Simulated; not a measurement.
# Li2O (111) on Mg(0001): work function and capacitance, part 2 of 6

How does Li2O (111) on Mg(0001) act as a gate dielectric or work-function layer?

Plane-wave DFT, PBE-D3(BJ), built-in PAW.

So far, work function, upper face (eV): step 2 (the bare metal) 3.77.

## Step 3: Film on the metal, relaxed, 7 atoms, units 1

System of this step: 1 unit of Li2O (111) on Mg(0001). The cell holds 7 atoms: 4 Mg, 2 Li and 1 O. Its edges and angles: a = 3.267 Å, b = 3.267 Å, c = 29.869 Å, α = 90.0°, β = 90.0°, γ = 120.0°. Regions: metal, 4 atoms (4 Mg); film, 3 atoms (2 Li and 1 O). Vacuum lies along c.

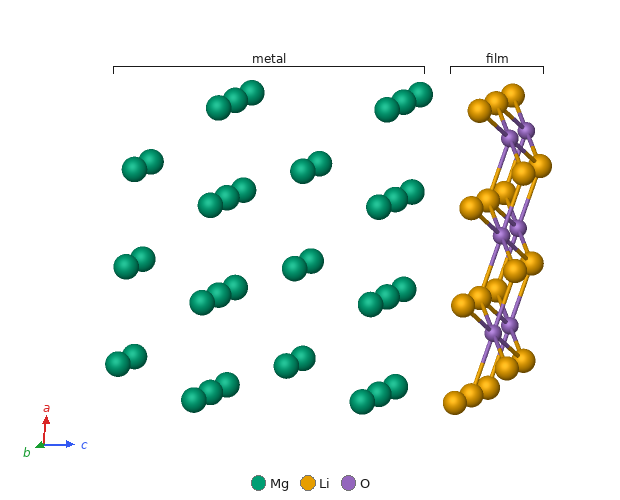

The cell of this step (magnesium teal, lithium orange, oxygen purple). Bonds to atoms that aren't drawn are left out. 3×2×1 cells are drawn. Some periodic images of atoms are drawn too.

The structure is relaxed first, because levels and dipoles at a surface follow the positions of the outer atoms.

File input.yaml:

```yaml
crystal:
  lattice:
    - [3.26683333, 0.0, 0.0]
    - [-1.63341666, 2.82916065, 0.0]
    - [0.0, 0.0, 29.8687185096]
  atoms:
    - { symbol: Mg, position: [0.33333333, 0.66666667, 0.3013185851] }
    - { symbol: Mg, position: [0.0, 0.0, 0.3873678006] }
    - { symbol: Mg, position: [0.33333333, 0.66666667, 0.4734170161] }
    - { symbol: Mg, position: [0.0, 0.0, 0.5594662316] }
    - { symbol: Li, position: [0.0, 0.0, 0.6540300476] }
    - { symbol: O, position: [0.66666666, 0.33333334, 0.6763557312] }
    - { symbol: Li, position: [0.33333333, 0.66666667, 0.6986814149] }
kpoints:
  mp_grid: { grid: [12, 12, 1] }
hamiltonian:
  xc: pbe
  dispersion: d3bj
scf:
  occupations: { method: fermi_dirac, width: 0.1 }
  convergence: { dr2_threshold: 1.0e-09 }
efield:
  axis: 3
  dipole_correction: true
  ramp_position: 0.97
  ramp_width: 0.06
relax:
  f_tol: 0.005
  max_steps: 90
  constraints: [{ sites: [0, 1] }]
output:
  write_potential: true
  write_density: true
  volumetric_format: npy
```

Launch:

```
$ dft run input.yaml --threads 4 --pin off --max-ram 8192MiB --backend cpu --events-out ev --progress --plain --runs-dir out
```

Numbers of over 12 decimals in the logs are rounded to 6 here.

Output:

```text
[...]
Crystal: 7 atoms, lattice volume = 276.059 Å³
Basis set: ecut = 420 eV, 5511 PW (Γ), exchange–correlation on 48×48×400 points (8 copies of the dense FFT grid, shifted against one another)
Bands: 33, of which v1, the nominal top of the filled ones, is band 26 counted from 1 (25 counted from 0)
Symmetry: 6 space group operations
[...]
k-points: 19 of 144 (time reversal used)
[...]
SCF iter   1: F=—  HF=-8675.096576 eV  |F-HF|=—  |Δ(HF+E_count)|=         —  Δρ=1.32e-3  dr2=1.35e-1  ethr=1.77e-3  p=0.056 e·Å  D=3.67e-2 V/Å  ΔV_dip=-1.10 eV  dr2_dipole=3.56e-2  V_vac-E_F(+/−)=2.62/3.71 eV  ⟨swp⟩=9.9  Hψ=3291  notcnv=0
[...]
SCF iter   9: F=-8675.092523 eV  HF=-8675.092523 eV  |F-HF|=3.24e-10  |Δ(HF+E_count)|=   8.13e-9  Δρ=1.85e-7  dr2=2.53e-10  ethr=1.92e-12  p=0.050 e·Å  D=3.31e-2 V/Å  ΔV_dip=-0.99 eV  dr2_dipole=1.58e-11  V_vac-E_F(+/−)=2.77/3.76 eV  ⟨swp⟩=7.6  Hψ=3065  notcnv=0
SCF 1 converged in 9 iterations: F = -8675.092523 eV  dr2 = 2.53e-10
[...]
relax step   1: F+E_penalty+E_count = -8675.09252269 eV  Δ(F+E_penalty+E_count) = +0.000e0 eV  max|allowed force component| = 3.548e-1 eV/Å  Δτ_max = 0.0000 Å  (9 SCF iters, accepted)
[...]
SCF iter  10: F=-8675.140635 eV  HF=-8675.140635 eV  |F-HF|=8.26e-10  |Δ(HF+E_count)|=  1.09e-10  Δρ=1.20e-7  dr2=3.86e-11  ethr=1.92e-12  p=0.033 e·Å  D=2.17e-2 V/Å  ΔV_dip=-0.65 eV  dr2_dipole=1.93e-12  V_vac-E_F(+/−)=3.11/3.76 eV  ⟨swp⟩=7.5  Hψ=3025  notcnv=0
SCF 2 converged in 10 iterations: F = -8675.140635 eV  dr2 = 3.86e-11
[...]
relax step   2: F+E_penalty+E_count = -8675.14063529 eV  Δ(F+E_penalty+E_count) = -4.811e-2 eV  max|allowed force component| = 1.101e-1 eV/Å  Δτ_max = 0.1480 Å  (10 SCF iters, accepted)
SCF iter   1: F=—  HF=-8675.154629 eV  |F-HF|=—  |Δ(HF+E_count)|=         —  Δρ=1.94e-3  dr2=4.94e-2  ethr=7.32e-4  p=0.033 e·Å  D=2.17e-2 V/Å  ΔV_dip=-0.65 eV  dr2_dipole=3.25e-4  V_vac-E_F(+/−)=3.10/3.75 eV  ⟨swp⟩=2.8  Hψ=1210  notcnv=0  defer=3
[...]
SCF iter   9: F=-8675.143432 eV  HF=-8675.143432 eV  |F-HF|=4.18e-11  |Δ(HF+E_count)|=   1.51e-9  Δρ=6.58e-8  dr2=6.85e-12  ethr=1.92e-12  p=0.029 e·Å  D=1.91e-2 V/Å  ΔV_dip=-0.57 eV  dr2_dipole=8.06e-15  V_vac-E_F(+/−)=3.19/3.76 eV  ⟨swp⟩=7.2  Hψ=3041  notcnv=0
SCF 3 converged in 9 iterations: F = -8675.143432 eV  dr2 = 6.85e-12
relax step   3: F+E_penalty+E_count = -8675.14343174 eV  Δ(F+E_penalty+E_count) = -2.796e-3 eV  max|allowed force component| = 3.455e-2 eV/Å  Δτ_max = 0.0589 Å  (9 SCF iters, accepted)
[...]
relax step   4: F+E_penalty+E_count = -8675.14378008 eV  Δ(F+E_penalty+E_count) = -3.483e-4 eV  max|allowed force component| = 3.560e-3 eV/Å  Δτ_max = 0.0221 Å  (8 SCF iters, accepted)
[...]
relax step   5: F+E_penalty+E_count = -8675.14383138 eV  Δ(F+E_penalty+E_count) = -5.129e-5 eV  max|allowed force component| = 3.464e-3 eV/Å  Δτ_max = 0.0151 Å  (8 SCF iters, accepted)
SCF iter   1: F=—  HF=-8675.144072 eV  |F-HF|=—  |Δ(HF+E_count)|=         —  Δρ=2.24e-4  dr2=5.67e-4  ethr=1.13e-5  p=0.029 e·Å  D=1.88e-2 V/Å  ΔV_dip=-0.56 eV  dr2_dipole=1.09e-6  V_vac-E_F(+/−)=3.20/3.76 eV  ⟨swp⟩=2.1  Hψ=1140  notcnv=0  defer=4
[...]
SCF iter   7: F=-8675.143838 eV  HF=-8675.143838 eV  |F-HF|=1.27e-10  |Δ(HF+E_count)|=   5.13e-9  Δρ=1.75e-7  dr2=1.33e-10  ethr=1.92e-12  p=0.029 e·Å  D=1.87e-2 V/Å  ΔV_dip=-0.56 eV  dr2_dipole=3.03e-12  V_vac-E_F(+/−)=3.20/3.76 eV  ⟨swp⟩=8.0  Hψ=3116  notcnv=0
SCF 6 converged in 7 iterations: F = -8675.143838 eV  dr2 = 1.33e-10
relax step   6: F+E_penalty+E_count = -8675.14383789 eV  Δ(F+E_penalty+E_count) = -6.511e-6 eV  max|allowed force component| = 1.415e-3 eV/Å  Δτ_max = 0.0061 Å  (7 SCF iters, accepted)
NSCF: frozen V_eff on 19 k-points
[...]
SCF converged after 7 iterations
Free energy (F): -8675.143838 eV
[...]
Internal energy: -8675.066354 eV  (E = F + TS)
E sigma→0 (E₀):  -8675.105096 eV
Entropy (-TS):   -0.077484 eV (-11.069 meV/atom)
Fermi energy:    0.255868 eV
Dipole field:    D = 0.018731 V/Å  (p = 0.028576 e·Å, saw-weighted, corrected)
Work function:   Φ+ = 3.2008 eV   Φ− = 3.7602 eV
[...]
--- Forces (eV/Å), atoms counted from 1 ---
  atom   1  Mg     0.00000000    -0.00000000     0.03145175
  atom   2  Mg     0.00000000     0.00000000    -0.03175196
  atom   3  Mg     0.00000000     0.00000000     0.00025880
  atom   4  Mg     0.00000000     0.00000000    -0.00007066
  atom   5  Li     0.00000000     0.00000000    -0.00111633
  atom   6  O     -0.00000000    -0.00000000    -0.00018000
  atom   7  Li     0.00000000    -0.00000000     0.00141474
  max |Σ_I F_I| component: 6.33e-6 eV/Å
--- Band table (eV; the first three rows and the last of 19) ---
  k-point 0: bands = [... 22 lower, -2.5010, -1.7014, -0.6632, -0.6632, -0.4560, 1.6861, 2.5386, 3.4285, ... 3 higher]
  k-point 1: bands = [... 22 lower, -2.3931, -1.6313, -0.8115, -0.7171, -0.3392, 1.8111, 2.6556, 3.5462, ... 3 higher]
  k-point 2: bands = [... 22 lower, -2.0980, -1.4303, -1.1495, -0.8595, -0.0017, 2.1730, 3.0004, 3.8908, ... 3 higher]
  k-point 18: bands = [... 22 lower, -0.2422, -0.2268, -0.1589, 0.5009, 0.5256, 0.6002, 1.8035, 2.1697, ... 3 higher]
--- Relaxed structure (6 steps of the walk, 6 accepted, 0 SCFs on fresh bases) ---
  F+E_penalty+E_count = -8675.14383789 eV   max|allowed force component| = 1.415e-3 eV/Å
  atoms:
    - { symbol: Mg, position: [0.333333, 0.666667, 0.301319] }
    - { symbol: Mg, position: [-3.1720658023686026e-17, 2.03918516752818e-17, 0.387368] }
    - { symbol: Mg, position: [0.333333, 0.666667, 0.471162] }
[...]
- { symbol: Li, position: [-3.454497316913968e-17, 2.0391851672400163e-17, 0.662377] }
    - { symbol: O, position: [0.666667, 0.333333, 0.683998] }
    - { symbol: Li, position: [0.333333, 0.666667, 0.704279] }
```

It took 63 s on 4 threads of Intel Xeon at 2.50GHz (Skylake/Cascade Lake), shared host; peak memory 0.62 GiB; 2.3 min of CPU time.

The steps of the relaxation:

```csv
step,energy less that of the first step (eV),largest force component (eV/Å)
1,0.0000,0.3548
2,-0.0481,0.1101
3,-0.0509,0.0346
4,-0.0513,0.0036
5,-0.0513,0.0035
6,-0.0513,0.0014
```

The run keeps the 6 symmetry operations that it works with, so distortions that break them were not tested.

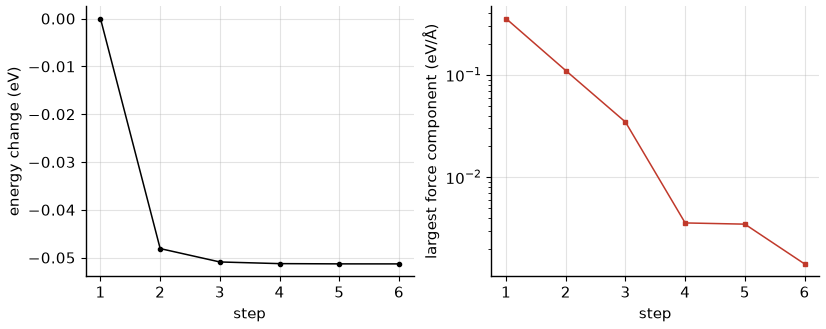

Energy and largest force along the relaxation.

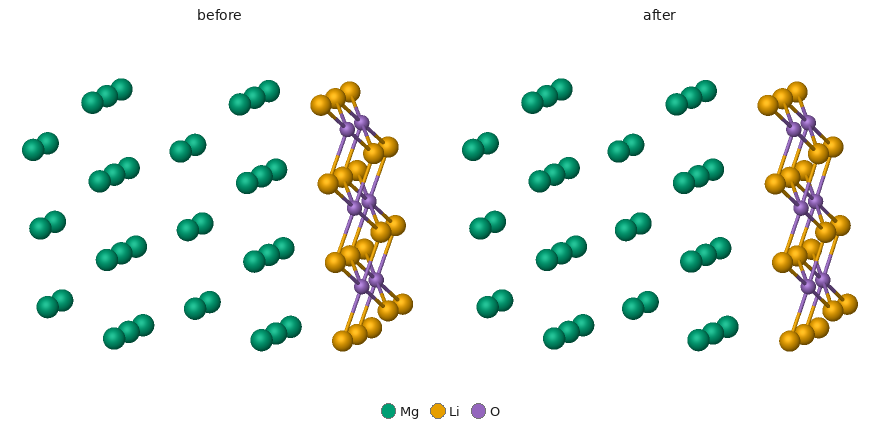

The structure before and after the relaxation, drawn at the same scale. Bonds to atoms that aren't drawn are left out.

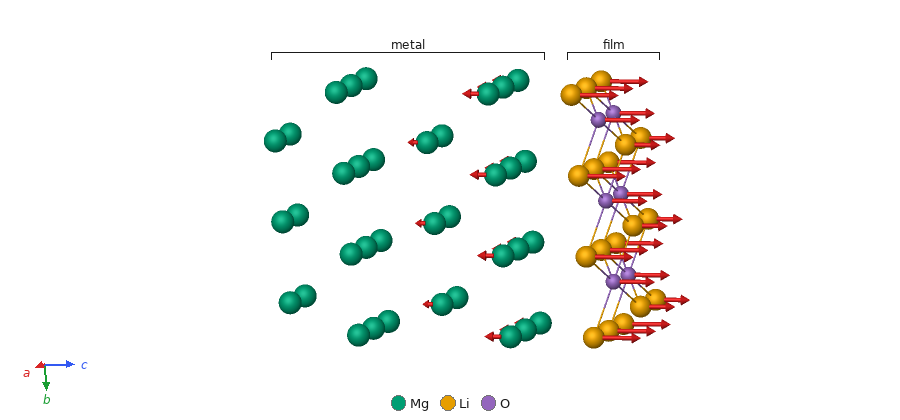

Displacements in the relaxation, exaggerated; the longest in the cell stands for 0.25 Å. Bonds to atoms that aren't drawn are left out. 2×3×1 cells are drawn. Some periodic images of atoms are drawn too.

The atoms that moved most (Å):

```
atom     dx     dy      dz  length
 Li5  0.000  0.000   0.249   0.249
  O6  0.000  0.000   0.228   0.228
 Li7  0.000  0.000   0.167   0.167
 Mg4  0.000  0.000  -0.110   0.110
 Mg3  0.000  0.000  -0.067   0.067
```

This step gave:

```yaml
energy_at_zero_smearing: -8675.1051 eV
work_function_upper_face: 3.201 eV
work_function_lower_face: 3.760 eV
dipole_along_the_normal: 0.02858 e·Å
step_between_the_vacuum_levels: -0.5595 eV
```

Running mean over 2.57 and then 2.667 Å of the planar mean; the ramp of the sawtooth is left out. The electron's electrostatic potential energy less the Fermi level by z:

```csv
z (Å),electron's electrostatic potential energy less the Fermi level (eV)
4,3.75
6,3.35
8,-1.13
10,-3.89
12,-4.00
14,-4.02
16,-3.91
18,-0.990
20,-1.23
22,0.862
24,3.13
26,3.20
```

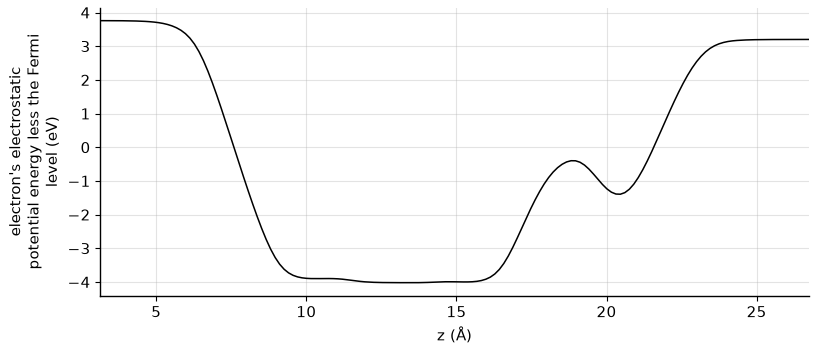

Electron's electrostatic potential energy less the Fermi level, plotted against z.

The relaxation took 6 steps and lowered the energy by 0.051 eV; the largest force on the free atoms ends at 0.0014 eV/Å.

The work function is now 3.20 eV, -0.57 eV from the bare metal.

## Step 4: Atoms held, 7 atoms, units 1, field 0.1 V/Å

A sawtooth potential applies the field, turning back in the middle of the vacuum. With the dipole correction the typed value is the field outside the slab. The induced dipole is small, so the SCF threshold is tight.

File input.yaml:

```yaml
crystal:
  lattice:
    - [3.2668333279, -2.9e-09, 0.0]
    - [-1.6334166614, 2.8291606533, 0.0]
    - [0.0, 0.0, 29.8687185096]
  atoms:
    - { symbol: Mg, position: [0.3333333333, 0.6666666667, 0.3013185851] }
    - { symbol: Mg, position: [0.0, 0.0, 0.3873678006] }
    - { symbol: Mg, position: [0.3333333333, 0.6666666667, 0.4711619952] }
    - { symbol: Mg, position: [0.0, 0.0, 0.5557965679] }
    - { symbol: Li, position: [0.0, 0.0, 0.6623771274] }
    - { symbol: O, position: [0.6666666667, 0.3333333333, 0.6839980045] }
    - { symbol: Li, position: [0.3333333333, 0.6666666667, 0.7042794202] }
kpoints:
  mp_grid: { grid: [12, 12, 1] }
hamiltonian:
  xc: pbe
  dispersion: d3bj
scf:
  occupations: { method: fermi_dirac, width: 0.1 }
  convergence: { dr2_threshold: 1.0e-10 }
efield:
  axis: 3
  dipole_correction: true
  ramp_position: 0.97
  ramp_width: 0.06
  amplitude: 0.1
output:
  write_potential: true
  write_density: true
  volumetric_format: npy
```

Output:

```text
[...]
Crystal: 7 atoms, lattice volume = 276.059 Å³
Basis set: ecut = 420 eV, 5511 PW (Γ)
Bands: 33, of which v1, the nominal top of the filled ones, is band 26 counted from 1 (25 counted from 0)
Symmetry: 6 space group operations
[...]
k-points: 19 of 144 (time reversal used)
[...]
SCF iter   1: F=—  HF=-8680.455236 eV  |F-HF|=—  |Δ(HF+E_count)|=         —  Δρ=5.68e-2  dr2=3.59e1  ethr=3.10e-3  p=0.077 e·Å  D=5.04e-2 V/Å  ΔV_dip=-1.51 eV  dr2_dipole=1.37e1  V_vac-E_F(+/−)=5.75/4.51 eV  ⟨swp⟩=9.9  Hψ=3408  notcnv=0
[...]
SCF iter  13: F=-8675.150410 eV  HF=-8675.150410 eV  |F-HF|=1.46e-11  |Δ(HF+E_count)|=  1.82e-11  Δρ=5.19e-8  dr2=9.64e-12  ethr=1.00e-12  p=0.102 e·Å  D=6.70e-2 V/Å  ΔV_dip=-2.00 eV  dr2_dipole=6.59e-14  V_vac-E_F(+/−)=3.89/3.15 eV  ⟨swp⟩=6.3  Hψ=2132  notcnv=0
SCF 1 converged in 13 iterations: F = -8675.150410 eV  dr2 = 9.64e-12
[...]
SCF converged after 13 iterations
Free energy (F): -8675.150410 eV
[...]
Internal energy: -8675.072807 eV  (E = F + TS)
E sigma→0 (E₀):  -8675.111609 eV
Entropy (-TS):   -0.077602 eV (-11.086 meV/atom)
Fermi energy:    0.214467 eV
Dipole field:    D = 0.066979 V/Å  (p = 0.102183 e·Å, saw-weighted, corrected)
Work function:   not extracted (applied field tilts the vacuum); planar V_es + V_field profile in the machine report
[...]
--- Band table (eV; the first three rows and the last of 19) ---
  k-point 0: bands = [... 22 lower, -2.5315, -1.7095, -0.6560, -0.6560, -0.4941, 1.6414, 2.6582, 3.2764, ... 3 higher]
  k-point 1: bands = [... 22 lower, -2.4218, -1.6406, -0.8047, -0.7098, -0.3776, 1.7653, 2.7785, 3.3934, ... 3 higher]
  k-point 2: bands = [... 22 lower, -2.1190, -1.4441, -1.1443, -0.8522, -0.0425, 2.1248, 3.1310, 3.7391, ... 3 higher]
  k-point 18: bands = [... 22 lower, -0.2836, -0.2683, -0.2002, 0.4600, 0.4834, 0.5588, 1.7618, 2.1300, ... 3 higher]
```

Run time: 22 s. Hardware: 4 threads; peak memory 0.63 GiB.

This step gave:

* energy at zero smearing: -8675.1116 eV
* dipole along the normal: 0.1022 e·Å

The dipole is 0.102 e·Å.

## Step 5: Atoms held, 7 atoms, units 1, field -0.1 V/Å

Edit input.yaml of step 4 so:

```diff
@@ -26,3 +26,3 @@
   ramp_width: 0.06
-  amplitude: 0.1
+  amplitude: -0.1
 output:
```

Output:

```text
[...]
Crystal: 7 atoms, lattice volume = 276.059 Å³
Basis set: ecut = 420 eV, 5511 PW (Γ)
Bands: 33, of which v1, the nominal top of the filled ones, is band 26 counted from 1 (25 counted from 0)
Symmetry: 6 space group operations
[...]
k-points: 19 of 144 (time reversal used)
[...]
SCF iter   1: F=—  HF=-8680.451650 eV  |F-HF|=—  |Δ(HF+E_count)|=         —  Δρ=5.68e-2  dr2=3.72e1  ethr=3.10e-3  p=-0.077 e·Å  D=-5.05e-2 V/Å  ΔV_dip=1.51 eV  dr2_dipole=1.47e1  V_vac-E_F(+/−)=4.55/5.79 eV  ⟨swp⟩=10.3  Hψ=3456  notcnv=0
[...]
SCF iter  13: F=-8675.144695 eV  HF=-8675.144695 eV  |F-HF|=2.36e-11  |Δ(HF+E_count)|=  6.18e-11  Δρ=5.07e-8  dr2=1.20e-11  ethr=1.00e-12  p=-0.045 e·Å  D=-2.95e-2 V/Å  ΔV_dip=0.88 eV  dr2_dipole=5.79e-13  V_vac-E_F(+/−)=2.45/4.32 eV  ⟨swp⟩=7.5  Hψ=2352  notcnv=0
SCF 1 converged in 13 iterations: F = -8675.144695 eV  dr2 = 1.20e-11
[...]
SCF converged after 13 iterations
Free energy (F): -8675.144695 eV
[...]
Internal energy: -8675.067320 eV  (E = F + TS)
E sigma→0 (E₀):  -8675.106007 eV
Entropy (-TS):   -0.077375 eV (-11.054 meV/atom)
Fermi energy:    0.295596 eV
Dipole field:    D = -0.029498 V/Å  (p = -0.045002 e·Å, saw-weighted, corrected)
Work function:   not extracted (applied field tilts the vacuum); planar V_es + V_field profile in the machine report
[...]
--- Band table (eV; the first three rows and the last of 19) ---
  k-point 0: bands = [... 22 lower, -2.4737, -1.6952, -0.6734, -0.6734, -0.4196, 1.7187, 2.3915, 3.4075, ... 3 higher]
  k-point 1: bands = [... 22 lower, -2.3678, -1.6235, -0.8213, -0.7272, -0.3023, 1.8453, 2.5064, 3.5373, ... 3 higher]
  k-point 2: bands = [... 22 lower, -2.0811, -1.4178, -1.1570, -0.8697, 0.0374, 2.2113, 2.8470, 3.9207, ... 3 higher]
  k-point 18: bands = [... 22 lower, -0.2024, -0.1871, -0.1193, 0.5402, 0.5660, 0.6399, 1.8437, 2.2078, ... 3 higher]
```

Wall time 22 s (4 threads); peak memory 0.62 GiB; 48 s of CPU time.

This step gave:

* energy at zero smearing: -8675.1060 eV
* dipole along the normal: -0.04500 e·Å

The dipole is -0.0450 e·Å.

## Step 6: Response with the atoms held

This step: plane-wave DFT, PBE-D3(BJ), built-in PAW; a film on a metal in a field, atoms held.

The two fields give this film's response with the atoms held: the electronic part.

This step gave:

| Property | Result |
| --- | --- |
| equivalent conductor thickness p/(ε₀AE) | 14.41 Å |
| distance between the outer atoms | 12.04 Å |
| vacuum-equivalent thickness | -0.4151 Å |
| film thickness | 4.435 Å |

Local field over the applied field, running mean. From the potentials at -0.1 and 0.1 V/Å; running mean over 2.57 and then 2.667 Å. Table of local field over applied field by z:

```csv
z (Å),local field over applied field
6,0.794
8,0.241
10,-3.2e-4
12,3.0e-4
14,2.6e-4
16,0.0114
18,0.132
20,0.170
22,0.531
24,0.934
```

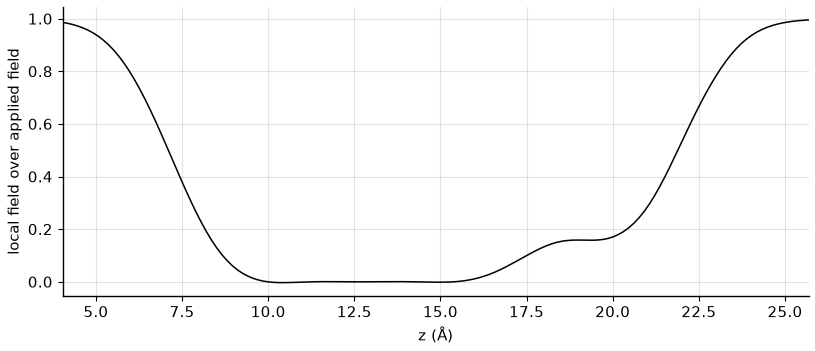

Local field over applied field, plotted against z.

The induced electron density oscillates, so the rows of the table below give means over windows of 1 Å about each position, cut where the curve ends. Its maxima inside the range that stand out by 2 % of the span (Å: e/Å³ per V/Å): 7.5: 0.00327, 10.5: 3.8e-4, 13.3: 1.1e-4, 16.1: 4.2e-4, 19.4: 0.00167, 20.6: 9.7e-4. Its minima: 9.1: -7.3e-4, 11.6: -1.9e-4, 14.9: -2.1e-4, 17.6: -0.00164, 20.2: -8.7e-4, 21.5: -0.00327.

Electrons, planar mean, per unit field. Table of induced electron density by z; means over each step:

| z (Å) | induced electron density (e/Å³ per V/Å) |
| --- | --- |
| 5 | 1.9e-4 |
| 6 | 8.5e-4 |
| 7 | 0.00253 |
| 8 | 0.00231 |
| 9 | -4.7e-4 |
| 10 | 5.6e-5 |
| 11 | 8.2e-5 |
| 12 | -1.3e-4 |
| 13 | 8.3e-5 |
| 14 | 2.8e-5 |
| 15 | -1.5e-4 |
| 16 | 2.9e-4 |
| 17 | -5.6e-4 |
| 18 | -0.00124 |
| 19 | 8.8e-4 |
| 20 | 3.4e-4 |
| 21 | -0.00131 |
| 22 | -0.00264 |
| 23 | -9.3e-4 |
| 24 | -2.1e-4 |
| 25 | -3.8e-5 |

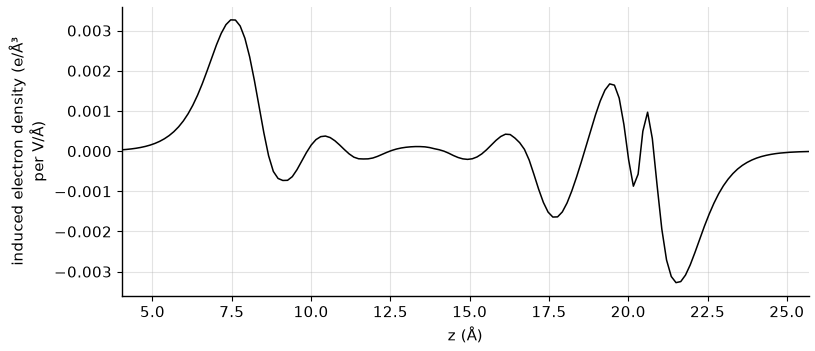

Induced electron density, plotted against z.

By hand: between -0.1 and 0.1 V/Å the dipole changes by 0.1472 e·Å, a slope of 0.7359 e·Å²/V. A perfect conductor of thickness t has p = ε₀AEt, so t = 180.95 × 0.7359 / 9.242 = 14.41 Å (e/ε₀ = 180.95 V·Å, A in Å²).

From the metal's top layer to the film's top atom it is 4.4 Å, gap included. Seen from far outside, the potential is that of a bare conductor whose surface lies 0.42 Å over the top atom: the vacuum-equivalent thickness, -0.42 Å.

(Continued in part 3 of 6.)

[Logs are printed without paths, hosts, clocks, repeated set-up lines and the standing remarks that a program may print on its own settings, such as how far it seeks lower states.]

[Hosts, paths, dates, database ids (printed as entryN), source tags and the programs' standing remarks are cut or masked in the printed files.]

[Maps of the electrostatic potential energy from the program leave out the sawtooth potential of an applied field or a dipole correction, so their vacuum need not be flat; planar profiles and work functions include it.]
